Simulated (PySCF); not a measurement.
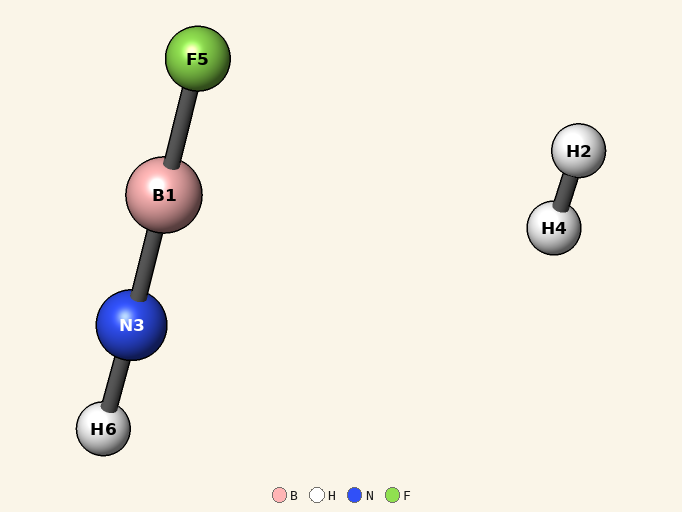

Numbered structure. The geometry was computed by an optimisation with PBE0-D4/def2-TZVP. No frequency run is at hand to confirm it as a minimum.

What are the angles N3–B1–F5, B1–N3–H6?

```json
{"angle": "N3–B1–F5", "degrees": "179.9"}
{"angle": "B1–N3–H6", "degrees": "179.0"}
```

Cost: the PBE0-D4/def2-TZVP run behind this (6 atoms in its input) needed 88 s of wall time on 4 threads of Arm Neoverse V2. The host was shared, so the time is rough.
